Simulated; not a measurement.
# Geometry relaxation, with input and output: BSBr

- system: BSBr, SMILES S=BBr
- method: RHF-MP2, frozen core/def2-TZVPP

Figures and captions count atoms from 1; the log counts them from 0 in places.

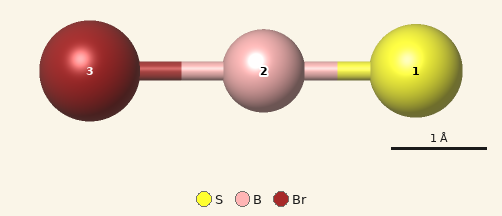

*The starting structure (ball-and-stick view, seen on its broad side; atoms are numbered from 1 in the order of the input).*

Bond lengths as drawn: B–Br 1.83 Å and B–S 1.61 Å.

**Input**
```yaml
crystal:
  periodic: [false, false, false]
  atoms:
    - { symbol: S, position_ang: [0.0, 0.0, -1.68063859] }
    - { symbol: B, position_ang: [0.0, 0.0, -0.07534737] }
    - { symbol: Br, position_ang: [0.0, 0.0, 1.75598595] }
basis:
  gaussian: { orbitals: def2-TZVPP }
correlation:
  method: mp2
relax:
  f_tol: 0.002
  max_steps: 40
```

Launch command:
```bash
dft run input.yaml --threads 2 --pin off --max-ram 5120MiB --backend cpu --events-out ev --progress --plain --runs-dir out
```

**The program's output**
```
The last accepted step is kept in [file] (removed where the run ends without a failure and the disk answers)
Engine: dft, x86_64-unknown-linux-gnu
Functional definition: HF
  exchange = exact_x
  correlation = 0
these checks for a lower state are left out or cut short: cluster_reference
839 factors; integrals over basis functions are off by at most 2.7e-4 eV
mean field evaluation 1: about -81488.5927 eV, gradient 1.7e1 eV
mean field evaluation 2: about -81488.9054 eV, gradient 1.8e1 eV
mean field evaluation 4: about -81490.0761 eV, gradient 2.1e0 eV
mean field evaluation 8: about -81490.1113 eV, gradient 2.4e-1 eV
mean field evaluation 16: about -81490.1117 eV, gradient 7.5e-6 eV
mean field -81490.11169278 eV, -2994.7063687280 hartree, gradient 7.5e-6 eV, S^2 0.000000; 0 other end points of the search recorded, 0 dependent functions left out
15 core orbitals not correlated: weight in the atoms' cores, before any rotation towards them, 1.000 or more for the frozen orbitals, at most 0.000 for the correlated occupied ones
reference -81490.11169278 eV, -2994.7063687280 hartree; 13, 13 occupied and 93, 93 virtual orbitals, 839 factors
second order -14.48382336 eV of doubles, -0.00000000 eV of singles
the calculation of the forces begins
relax step   1: F+E_penalty+E_count = -81504.59551614 eV  Δ(F+E_penalty+E_count) = +0.000e0 eV  max|allowed force component| = 2.504e-1 eV/Å  Δτ_max = 0.0000 Å  (65 SCF iters, accepted)
these checks for a lower state are left out or cut short: starts, cluster_reference, orbital_swaps, neighbouring_geometries, increment
839 factors; integrals over basis functions are off by at most 2.7e-4 eV
mean field -81490.11056804 eV, -2994.7063273945 hartree, gradient 3.1e-6 eV, S^2 0.000000; 0 other end points of the search recorded, 0 dependent functions left out
15 core orbitals not correlated: weight in the atoms' cores, before any rotation towards them, 1.000 or more for the frozen orbitals, at most 0.000 for the correlated occupied ones
reference -81490.11056804 eV, -2994.7063273945 hartree; 13, 13 occupied and 93, 93 virtual orbitals, 839 factors
second order -14.48553046 eV of doubles, -0.00000000 eV of singles
the calculation of the forces begins
mean field evaluation 32: about -81490.1106 eV, gradient 3.1e-6 eV
relax step   2: F+E_penalty+E_count = -81504.59609849 eV  Δ(F+E_penalty+E_count) = -5.824e-4 eV  max|allowed force component| = 1.113e-1 eV/Å  Δτ_max = 0.0024 Å  (67 SCF iters, accepted)
these checks for a lower state are left out or cut short: starts, cluster_reference, orbital_swaps, neighbouring_geometries, increment
839 factors; integrals over basis functions are off by at most 2.7e-4 eV
mean field -81490.10920904 eV, -2994.7062774523 hartree, gradient 3.1e-6 eV, S^2 0.000000; 0 other end points of the search recorded, 0 dependent functions left out
15 core orbitals not correlated: weight in the atoms' cores, before any rotation towards them, 1.000 or more for the frozen orbitals, at most 0.000 for the correlated occupied ones
reference -81490.10920904 eV, -2994.7062774523 hartree; 13, 13 occupied and 93, 93 virtual orbitals, 839 factors
second order -14.48702726 eV of doubles, -0.00000000 eV of singles
the calculation of the forces begins
relax step   3: F+E_penalty+E_count = -81504.59623630 eV  Δ(F+E_penalty+E_count) = -1.378e-4 eV  max|allowed force component| = 4.179e-3 eV/Å  Δτ_max = 0.0018 Å  (68 SCF iters, accepted)
these checks for a lower state are left out or cut short: starts, cluster_reference, orbital_swaps, neighbouring_geometries, increment
839 factors; integrals over basis functions are off by at most 2.7e-4 eV
mean field -81490.10915408 eV, -2994.7062754324 hartree, gradient 3.1e-6 eV, S^2 0.000000; 0 other end points of the search recorded, 0 dependent functions left out
15 core orbitals not correlated: weight in the atoms' cores, before any rotation towards them, 1.000 or more for the frozen orbitals, at most 0.000 for the correlated occupied ones
reference -81490.10915408 eV, -2994.7062754324 hartree; 13, 13 occupied and 93, 93 virtual orbitals, 839 factors
second order -14.48708237 eV of doubles, -0.00000000 eV of singles
the calculation of the forces begins
relax step   4: F+E_penalty+E_count = -81504.59623644 eV  Δ(F+E_penalty+E_count) = -1.474e-7 eV  max|allowed force component| = 7.748e-5 eV/Å  Δτ_max = 0.0000 Å  (68 SCF iters, accepted)
these checks for a lower state are left out or cut short: cluster_reference
839 factors; integrals over basis functions are off by at most 2.7e-4 eV
mean field evaluation 64: about -81490.1086 eV, gradient 1.6e-2 eV
```

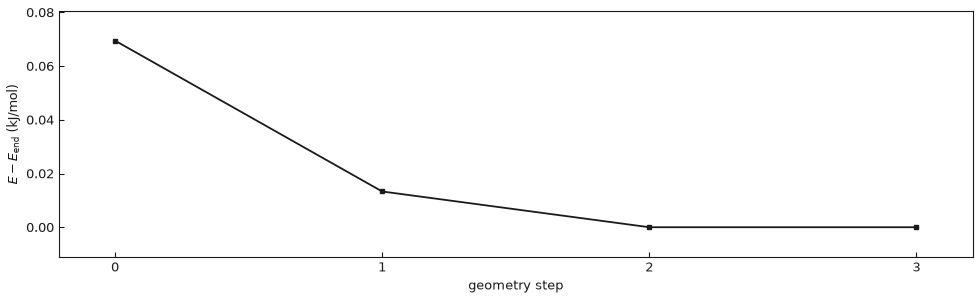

*Progress of the relaxation, step by step (the first geometry is step 0 here and step 1 in the log).*

The atom that moves furthest after the best rigid fit is S1 (0.004 Å). Largest moves by element: S 0.004 Å, Br 0.003 Å, B 0.001 Å. Among the contacts that change: S1–B2 1.605 → 1.611 Å. After 3 geometry steps the energy has fallen by 0.07 kJ/mol. The largest force component goes from 0.25 to under 0.0001 eV/Å. (Atoms are counted from 1 in the order of the input.)

```
mean field -81490.10915408 eV, -2994.7062754324 hartree, gradient 3.1e-6 eV, S^2 0.000000; 1 other end points of the search recorded, 0 dependent functions left out
15 core orbitals not correlated: weight in the atoms' cores, before any rotation towards them, 1.000 or more for the frozen orbitals, at most 0.000 for the correlated occupied ones
reference -81490.10915408 eV, -2994.7062754324 hartree; 13, 13 occupied and 93, 93 virtual orbitals, 839 factors
second order -14.48708237 eV of doubles, -0.00000000 eV of singles
the calculation of the forces begins
Total energy: -81504.59623644 eV, -2995.2386658897 hartree
Atom 0 at     0.000000     0.000000    -1.684848 Å, force     0.000000     0.000000     0.000019 eV/Å
Atom 1 at    -0.000000    -0.000000    -0.074186 Å, force    -0.000000    -0.000000    -0.000077 eV/Å
Atom 2 at     0.000000     0.000000     1.759034 Å, force    -0.000000    -0.000000     0.000058 eV/Å
Dipole moment:     0.000000     0.000000     0.330078 e Å
Checks for a lower state left out: cluster_reference
```

**Trajectory as extended XYZ (Å, eV, eV/Å), 4 frames, from step=1 to step=4**
```
3
Properties=species:S:1:pos:R:3:forces:R:3 step=1 energy=-81504.59552
S     0.0000    0.0000   -1.6806    0.0000   0.0000  -0.2504
B     0.0000    0.0000   -0.0753    0.0000   0.0000   0.1963
Br    0.0000    0.0000    1.7560    0.0000   0.0000   0.0541
3
Properties=species:S:1:pos:R:3:forces:R:3 step=2 energy=-81504.59610
S     0.0000    0.0000   -1.6831    0.0000   0.0000  -0.1113
B     0.0000    0.0000   -0.0748    0.0000   0.0000   0.0957
Br    0.0000    0.0000    1.7579    0.0000   0.0000   0.0156
3
Properties=species:S:1:pos:R:3:forces:R:3 step=3 energy=-81504.59624
S     0.0000    0.0000   -1.6848    0.0000   0.0000  -0.0019
B     0.0000    0.0000   -0.0742    0.0000   0.0000   0.0042
Br    0.0000    0.0000    1.7591    0.0000   0.0000  -0.0022
3
Properties=species:S:1:pos:R:3:forces:R:3 step=4 energy=-81504.59624
S     0.0000    0.0000   -1.6848    0.0000   0.0000   0.0000
B     0.0000    0.0000   -0.0742    0.0000   0.0000  -0.0001
Br    0.0000    0.0000    1.7590    0.0000   0.0000   0.0001
```

**Results in brief**

```json
{"quantity": "outcome", "value": "converged"}
{"quantity": "total energy", "value": "−81504.5962 eV"}
{"quantity": "mean-field energy", "value": "−81490.1092 eV"}
{"quantity": "SCF solution under orbital rotations", "value": "stable"}
{"quantity": "largest force (length of the vector) at the end", "value": "under 0.001 eV/Å"}
{"quantity": "hardware", "value": "2 threads of Intel Xeon @ 2.50GHz (Skylake/Cascade Lake), 189 GiB of memory available, shared host"}
{"quantity": "wall time", "value": "43 s (CPU time 69 s)"}
{"quantity": "peak memory", "value": "0.26 GiB"}
```
